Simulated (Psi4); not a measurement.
GaHF: geometry relaxation (part 1 of 3)

System: GaHF, multiplicity 2.
Method: r2SCAN/def2-SVP, UKS, dispersion D4 (Psi4 1.11).

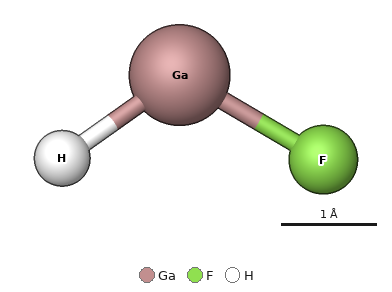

Figure 1. The starting structure (ball-and-stick view, seen at a tilt). Sticks mark near contacts. Bond lengths as drawn: F–Ga 1.76 Å and Ga–H 1.56 Å.

### Input file (run.py)
```python
import psi4

psi4.set_memory('1600 MB')
psi4.set_num_threads(1)
psi4.set_output_file('psi4.out', False)

geom = psi4.geometry("""
0 2
Ga     0.481700    -1.360200    -0.007600
F      2.110500    -2.006100    -0.199600
H     -0.626900    -2.436700     0.182000
symmetry c1
""")

psi4.set_options({
    'reference': 'uks',
    'geom_maxiter': 50,
})

energy_value, wavefunction = psi4.optimize('r2scan-d4/def2-SVP', molecule=geom, return_wfn=True)
print(f'r2scan-d4/def2-SVP energy: {energy_value:.10f} Eh')
print(geom.to_string(dtype='xyz', units='Angstrom'))
```

Hardware: 1 thread of AMD EPYC (Zen 3), 176 GiB of memory available, shared host.

Command:
```bash
python run.py
```

### What the program printed
```
Psi4 1.11 release

gradient() will perform analytic gradient computation.

   => Loading Basis Set <=

    Name: DEF2-SVP
    Role: ORBITAL
    Keyword: BASIS

   => R2SCAN-D4(BJ,EEQ)ATM: Empirical Dispersion <=

        a1 =       0.515592
        a2 =       5.773429
       alp =      16.000000
        s6 =       1.000000
        s8 =       0.601875
        s9 =       1.000000
        ga =       3.000000
        gc =       2.000000
        wf =       6.000000

         ---------------------------------------------------------
                                   SCF
                              UKS Reference
                        1 Threads,   1525 MiB Core
         ---------------------------------------------------------

  ==> Geometry <==

    Molecular point group: c1
    Full point group: Cs

    Geometry (in Angstrom), charge = 0, multiplicity = 2:

       Center              X                  Y                   Z               Mass
    ------------   -----------------  -----------------  -----------------  -----------------
         GA          -0.337590560231     0.150293799038    -0.000000000000    68.925573500000
         F            1.302297960118    -0.496085262215     0.000000000000    18.998403162730
         H           -1.461522253457    -0.927004636384    -0.000000000000     1.007825032230

  Running in c1 symmetry.

  Rotational constants: A =      8.65925  B =      0.35579  C =      0.34175 [cm^-1]
  Rotational constants: A = 259597.79567  B =  10666.35863  C =  10245.39564 [MHz]
  Nuclear repulsion =   95.998652326624679

  Charge       = 0
  Multiplicity = 2
  Electrons    = 41
  Nalpha       = 21
  Nbeta        = 20

  ==> Algorithm <==

  SCF Algorithm Type is DF.
  DIIS enabled.
  MOM disabled.
  Fractional occupation disabled.
  Guess Type is SAD.
  Energy threshold   = 1.00e-08
  Density threshold  = 1.00e-08
  Integral threshold = 1.00e-12

  ==> Primary Basis <==

  Basis Set: DEF2-SVP
    Blend: DEF2-SVP
    Number of shells: 21
    Number of basis functions: 51
    Number of Cartesian functions: 55
    Spherical Harmonics?: true
    Max angular momentum: 2

  ==> DFT Potential <==

   => LibXC <=

    Version 7.1.2

   => Composite Functional: R2SCAN-D4BJEEQATM <=

    r2SCAN Meta-GGA XC Functional  (0.1021/acs.jpclett.0c02405)

    Deriv               =              1
    GGA                 =           TRUE
    Meta                =           TRUE

    Exchange Hybrid     =          FALSE
    MP2 Hybrid          =          FALSE

   => Exchange Functionals <=

    1.0000   XC_MGGA_X_R2SCAN

   => Correlation Functionals <=

    1.0000   XC_MGGA_C_R2SCAN

   => LibXC Density Thresholds  <==

    XC_MGGA_C_R2SCAN:  1.00E-15
    XC_MGGA_X_R2SCAN:  1.00E-11

   => Molecular Quadrature <=

    Radial Scheme          =       TREUTLER
    Pruning Scheme         =           NONE
    Nuclear Scheme         =       TREUTLER

    Blocking Scheme        =         OCTREE
    BS radius alpha        =              1
    Pruning alpha          =              1
    Radial Points          =             75
    Spherical Points       =            302
    Total Points           =          65402
    Total Blocks           =            558
    Max Points             =            255
    Max Functions          =             51
    Weights Tolerance      =       1.00E-15

   => Loading Basis Set <=

    Name: (DEF2-SVP AUX)
    Role: JKFIT
    Keyword: DF_BASIS_SCF

  ==> Integral Setup <==

  DFHelper Memory: AOs need 0.009 GiB; user supplied 0.922 GiB.
  SCF_SUBTYPE=INCORE selected. In-core MEM_DF algorithm will be used.
  Using in-core AOs.

  ==> MemDFJK: Density-Fitted J/K Matrices <==

    J tasked:                   Yes
    K tasked:                    No
    wK tasked:                   No
    Memory [MiB]:               944
    Algorithm:                 Core
    Schwarz Cutoff:           1E-12
    Mask sparsity (%):       0.3845
    Fitting Condition:        1E-10

   => Auxiliary Basis Set <=

  Basis Set: (DEF2-SVP AUX)
    Blend: DEF2-UNIVERSAL-JKFIT
    Number of shells: 91
    Number of basis functions: 361
    Number of Cartesian functions: 484
    Spherical Harmonics?: true
    Max angular momentum: 5

  Cached 100.0% of DFT collocation blocks in 0.196 [GiB].

  Minimum eigenvalue in the overlap matrix is 3.9693189434E-02.
  Reciprocal condition number of the overlap matrix is 1.2161645952E-02.
    Using symmetric orthogonalization.

  ==> Pre-Iterations <==

  SCF Guess: Superposition of Atomic Densities via on-the-fly atomic UHF (no occupation information).

   -------------------------
    Irrep   Nso     Nmo
   -------------------------
     A         51      51
   -------------------------
    Total      51      51
   -------------------------

  ==> Iterations <==

                           Total Energy        Delta E     RMS |[F,P]|

   @DF-UKS iter SAD: -2021.49931504192864   -2.02150e+03   0.00000e+00
   @DF-UKS iter   1: -2023.25695769699973   -1.75764e+00   4.85520e-02 DIIS/ADIIS
   @DF-UKS iter   2: -1993.48516729851576    2.97718e+01   1.81449e-01 ADIIS
   @DF-UKS iter   3: -2023.37754608434261   -2.98924e+01   5.74309e-02 DIIS/ADIIS
   @DF-UKS iter   4: -2024.91156232915137   -1.53402e+00   1.75180e-03 DIIS/ADIIS
   @DF-UKS iter   5: -2024.91114710813872    4.15221e-04   1.82712e-03 DIIS/ADIIS
   @DF-UKS iter   6: -2024.91386565065659   -2.71854e-03   4.74578e-04 DIIS/ADIIS
   @DF-UKS iter   7: -2024.91412574928404   -2.60099e-04   3.77801e-05 DIIS
   @DF-UKS iter   8: -2024.91412823564428   -2.48636e-06   1.40834e-05 DIIS
   @DF-UKS iter   9: -2024.91412863524238   -3.99598e-07   1.77919e-06 DIIS
   @DF-UKS iter  10: -2024.91412864295148   -7.70910e-09   4.54611e-07 DIIS
   @DF-UKS iter  11: -2024.91412864340396   -4.52474e-10   1.60326e-07 DIIS
   @DF-UKS iter  12: -2024.91412864344125   -3.72893e-11   3.47640e-08 DIIS
   @DF-UKS iter  13: -2024.91412864343965    1.59162e-12   3.39362e-09 DIIS
  Energy and wave function converged.

  ==> Post-Iterations <==

   Electrons on quadrature grid:
      Nalpha   =   20.9999987230 ; deviation = -1.277e-06
      Nbeta    =   19.9999977873 ; deviation = -2.213e-06
      Ntotal   =   40.9999965104 ; deviation = -3.490e-06

   @Spin Contamination Metric:   5.849648226E-03
   @S^2 Expected:                7.500000000E-01
   @S^2 Observed:                7.558496482E-01
   @S   Expected:                5.000000000E-01
   @S   Observed:                5.000000000E-01

    Orbital Energies [Eh]
    ---------------------

    Alpha Occupied:

       1A   -371.963052     2A    -45.738746     3A    -40.474264
       4A    -40.471970     5A    -40.470788     6A    -24.443614
       7A     -5.463079     8A     -3.735059     9A     -3.727258
      10A     -3.724693    11A     -1.059604    12A     -0.777865
      13A     -0.775487    14A     -0.773458    15A     -0.771029
      16A     -0.765932    17A     -0.434387    18A     -0.354674
      19A     -0.335463    20A     -0.328699    21A     -0.206140

    Alpha Virtual:

      22A     -0.086548    23A      0.013156    24A      0.078810
      25A      0.113781    26A      0.236973    27A      0.269320
      28A      0.314596    29A      0.317157    30A      0.352233
      31A      0.389804    32A      0.452146    33A      0.510563
      34A      0.751635    35A      1.248999    36A      1.266854
      37A      1.278890    38A      1.522359    39A      1.587914
      40A      1.706318    41A      1.748198    42A      1.998185
      43A      2.008500    44A      2.023276    45A      2.027505
      46A      2.396808    47A      3.108877    48A      3.112287
      49A      3.137358    50A      3.148965    51A      3.492754

    Beta Occupied:

       1A   -371.962001     2A    -45.738857     3A    -40.474285
       4A    -40.471199     5A    -40.470269     6A    -24.440671
       7A     -5.462089     8A     -3.733685     9A     -3.725509
      10A     -3.724219    11A     -1.054514    12A     -0.774143
      13A     -0.772038    14A     -0.771028    15A     -0.767101
      16A     -0.762800    17A     -0.416819    18A     -0.337501
      19A     -0.333409    20A     -0.317072

    Beta Virtual:

      21A     -0.126607    22A     -0.061398    23A      0.031302
      24A      0.109154    25A      0.138188    26A      0.267061
      27A      0.283466    28A      0.333577    29A      0.346127
      30A      0.385083    31A      0.407042    32A      0.486820
      33A      0.533895    34A      0.796977    35A      1.257798
      36A      1.278845    37A      1.281405    38A      1.585224
      39A      1.645952    40A      1.716374    41A      1.784861
      42A      2.004191    43A      2.013132    44A      2.032032
      45A      2.034962    46A      2.433208    47A      3.113631
      48A      3.116588    49A      3.143135    50A      3.159640
      51A      3.501680

    Final Occupation by Irrep:
              A
    DOCC [    20 ]
    SOCC [     1 ]
    NA   [    21 ]
    NB   [    20 ]

  @DF-UKS Final Energy: -2024.91412864343965

   => Energetics <=

    Nuclear Repulsion Energy =             95.9986523266246792
    One-Electron Energy =               -3015.1323101347065858
    Two-Electron Energy =                 980.0854660355238366
    DFT Exchange-Correlation Energy =     -85.8657364100904203
    Empirical Dispersion Energy =          -0.0002004607913516
    VV10 Nonlocal Energy =                  0.0000000000000000
    Total Energy =                      -2024.9141286434396534

  UHF NO Occupations:
  HONO-2 :   19  A 1.9997302
  HONO-1 :   20  A 1.9975883
  HONO-0 :   21  A 1.0000000
  LUNO+0 :   22  A 0.0024117
  LUNO+1 :   23  A 0.0002698
  LUNO+2 :   24  A 0.0001201
  LUNO+3 :   25  A 0.0000954

Computation Completed

Properties will be evaluated at   0.000000,   0.000000,   0.000000 [a0]

Properties computed using the SCF density matrix

 Multipole Moments:

 ------------------------------------------------------------------------------------
     Multipole            Electronic (a.u.)      Nuclear  (a.u.)        Total (a.u.)
 ------------------------------------------------------------------------------------

 L = 1.  Multiply by 2.5417464519 to convert [e a0] to [Debye]
 Dipole X            :         -0.3245674           -0.3895632           -0.7141306
 Dipole Y            :          1.6949684           -1.3845347            0.3104337
 Dipole Z            :          0.0000000           -0.0000000            0.0000000
 Magnitude           :                                                    0.7786858

 ------------------------------------------------------------------------------------

	total time  =         13 seconds =       0.22 minutes

         ------------------------------------------------------------
                                   SCF GRAD
         ------------------------------------------------------------

  ==> Geometry <==

    Molecular point group: c1
    Full point group: Cs

    Geometry (in Angstrom), charge = 0, multiplicity = 2:

       Center              X                  Y                   Z               Mass
    ------------   -----------------  -----------------  -----------------  -----------------
         GA          -0.337590560231     0.150293799038    -0.000000000000    68.925573500000
         F            1.302297960118    -0.496085262215     0.000000000000    18.998403162730
         H           -1.461522253457    -0.927004636384    -0.000000000000     1.007825032230

  Nuclear repulsion =   95.998652326624679

  ==> Basis Set <==

  Basis Set: DEF2-SVP
    Blend: DEF2-SVP
    Number of shells: 21
    Number of basis functions: 51
    Number of Cartesian functions: 55
    Spherical Harmonics?: true
    Max angular momentum: 2

  ==> DFJKGrad: Density-Fitted SCF Gradients <==

    Gradient:                    1
    J tasked:                  Yes
    K tasked:                   No
    wK tasked:                  No
    Integrals threads:           1
    Memory [MiB]:             1144
    Schwarz Cutoff:          1E-12
    Fitting Condition:       1E-10

   => Auxiliary Basis Set <=

  Basis Set: (DEF2-SVP AUX)
    Blend: DEF2-UNIVERSAL-JKFIT
    Number of shells: 91
    Number of basis functions: 361
    Number of Cartesian functions: 484
    Spherical Harmonics?: true
    Max angular momentum: 5

   => Molecular Quadrature <=

    Radial Scheme          =       TREUTLER
    Pruning Scheme         =           NONE
    Nuclear Scheme         =       TREUTLER

    Blocking Scheme        =         OCTREE
    BS radius alpha        =              1
    Pruning alpha          =              1
    Radial Points          =             75
    Spherical Points       =            302
    Total Points           =          65402
    Total Blocks           =            558
    Max Points             =            255
    Max Functions          =             51
    Weights Tolerance      =       1.00E-15

  -Total Gradient:
     Atom            X                  Y                   Z
    ------   -----------------  -----------------  -----------------
       1       -0.007733153596    -0.010508384066    -0.000000000000
       2       -0.001524780530     0.001108152144    -0.000000000000
       3        0.008803006206     0.009166581093    -0.000000000000

	total time  =          1 seconds =       0.02 minutes

    			-----------------------------------------

    			 OPTKING 3.0: for geometry optimizations

    			        with contributions from

    			-----------------------------------------

	                            ===> Fragment 1 <==

	 Z (Atomic Numbers)          Masses                          Geom
	      31.000000            68.925573         -0.63795370  0.28401412 -0.00000000
	       9.000000            18.998403          2.46098648 -0.93746528  0.00000000
	       1.000000             1.007825         -2.76187679 -1.75178488 -0.00000000

	 - Coordinate -           - BOHR/RAD -       - ANG/DEG -
	 R(1,2)           =         3.330982           1.762680
	 R(1,3)           =         2.942028           1.556854
	 B(2,1,3)         =         2.001914         114.701241

	        --- Internal Coordinate Step in ANG or DEG, aJ/ANG or AJ/DEG ---
	-------------------------------------------------------------------------------
	           Coordinate      Previous         Force          Change          New
	           ----------      --------        ------          ------        ------
	               R(1,2)       1.76268        0.01383        0.00302       1.76570
	               R(1,3)       1.55685        0.10627        0.04641       1.60327
	             B(2,1,3)     114.70124       -0.00013       -0.59411     114.10714
	-------------------------------------------------------------------------------

	                                 ==> Convergence Check <==

	Measures of convergence in internal coordinates in au.

	Criteria marked as inactive (o), active & met (*), and active & unmet ( ).

	----------------------------------------------------------------------------------------------~
	   Step    Total Energy     Delta E     Max Force     RMS Force      Max Disp      RMS Disp   ~
	----------------------------------------------------------------------------------------------~
	  Convergence Criteria     1.00e-06 *    3.00e-04 *             o    1.20e-03 *             o~
	----------------------------------------------------------------------------------------------~
	     1   -2024.91412864   -2.02e+03      1.29e-02      7.57e-03 o    8.77e-02      5.11e-02 o  ~
	----------------------------------------------------------------------------------------------

Next Geometry in Ang
	Fragment 1 (Ang)

	   Ga  -0.3253653773   0.1669607460  -0.0000000000
	    F   1.3108400275  -0.4967660567   0.0000000000
	    H  -1.4822895038  -0.9429907889  -0.0000000000
```

Cost: the Psi4 run behind this (3 atoms in its input) needed 41 s (wall time) on one thread of AMD EPYC 7R43 (Zen 3). The machine was shared, so the time is rough.
